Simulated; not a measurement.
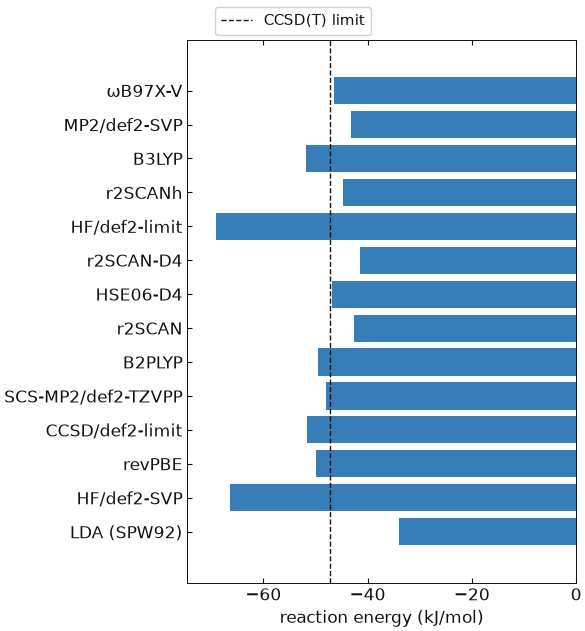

Electronic reaction energy of CH₆AlFSSi (F[CH](S)[AlH][SiH3]) + PH₃ (P) → AlSiPH₆ ([SiH3][AlH][PH2]) + CH₃FS (FCS) (SMILES in brackets) at several levels (functionals in def2-TZVPP unless a basis is named), isolated molecules at PBE0-D4 triple-zeta geometries, minima by their frequencies, no zero-point or thermal terms. The line is frozen-core CCSD(T) at the basis limit (MP2 extrapolated from triple and quadruple zeta, plus CCSD(T) less MP2 in a smaller set). B2PLYP holds a correlation term that converges slowly with the basis, so part of the distance to the limit is basis error. No dispersion term is added to B3LYP, r2SCANh, r2SCAN, B2PLYP and revPBE. The distance of MP2/def2-SVP, SCS-MP2/def2-TZVPP and HF/def2-SVP to the limit includes basis error.

Which level comes closest to the line (CCSD(T) limit), and which misses most?

Closest HSE06-D4 (−46.8 kJ/mol), against −47.2 kJ/mol; farthest HF/def2-limit (−69.0 kJ/mol).

Give the values.

| level | kJ/mol | less CCSD(T) limit |
| --- | --- | --- |
| ωB97X-V | −46.4 | 0.8 |
| MP2/def2-SVP | −43.3 | 4.0 |
| B3LYP | −51.8 | −4.6 |
| r2SCANh | −44.8 | 2.5 |
| HF/def2-limit | −69.0 | −21.8 |
| r2SCAN-D4 | −41.5 | 5.7 |
| HSE06-D4 | −46.8 | 0.4 |
| r2SCAN | −42.7 | 4.6 |
| B2PLYP | −49.6 | −2.3 |
| SCS-MP2/def2-TZVPP | −47.9 | −0.7 |
| CCSD/def2-limit | −51.5 | −4.3 |
| revPBE | −49.9 | −2.6 |
| HF/def2-SVP | −66.5 | −19.3 |
| LDA (SPW92) | −33.9 | 13.3 |
| CCSD(T) limit | −47.2 | 0.0 |

Known limits of this run: one conformer of each flexible molecule.
